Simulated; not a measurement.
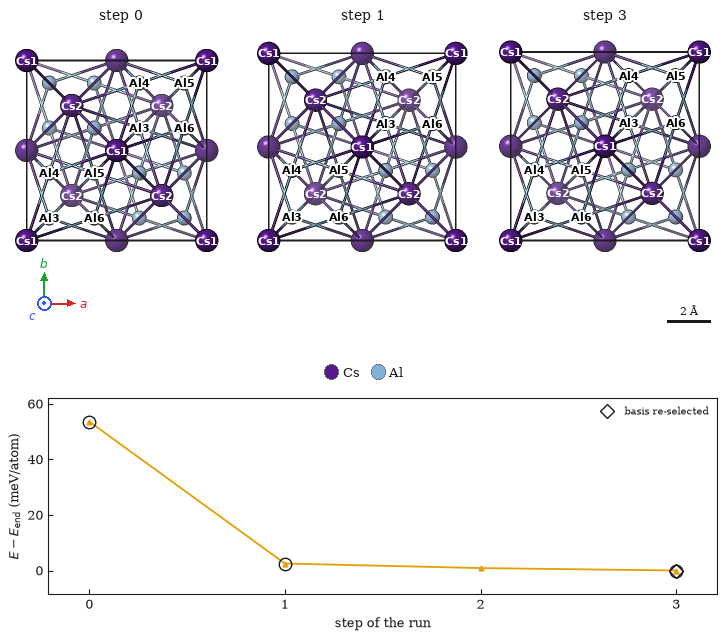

Frames of a relaxation of crystalline CsAl₂ (built on the cubic Laves (C15)_227 type) (coarse preliminary run), marked on the history of the run. The picture is a ball-and-stick view of the conventional cell (4 times the calculation's cell), seen along the c axis. Lengths and directions refer to the drawn axes.

Case: cubic Laves (C15) type (Fd-3m, No. 227).

Computed with DFT PBE, scalar-relativistic, plane waves, PAW. Settings: plane-wave cutoff 420 eV; k-point mesh 4 × 4 × 4; occupations gaussian; smearing width 0.1 eV; no spin polarisation; cell and atoms relaxed; force threshold 0.04 eV/Å; at most 70 steps.

Q: What happens along the run?

A: After 2 accepted moves (3 points after the start) the energy has fallen by 53.6 meV per atom. All forces vanish by symmetry, so only the cell relaxes. Pressure: 4.94 GPa at the start and 0.19 GPa at the end. At 1 point the geometry stayed and the basis and grid were re-selected for the new cell (energy shift of 0.9 meV per atom at most each time). The atoms keep their places relative to the cell (all moves are under 0.005 Å). The volume changes by +14.8 %, with a = b = c 8.479 → 8.878 Å (+4.7 %). Some distances before and after: Cs1–Cs2 3.671 → 3.844 Å, Cs1–Al3 3.515 → 3.680 Å. The space group stays Fd-3m (No. 227). Cost: 9.9 s on 1 thread of Arm Neoverse V1 (shared host), peak memory 0.4 GiB. Energy changes below include the shifts from bases selected anew. From step 0 to 1: volume +12.3 %, energy −51.1 meV per atom. From step 1 to 3: volume +2.2 %, energy −2.5 meV per atom.
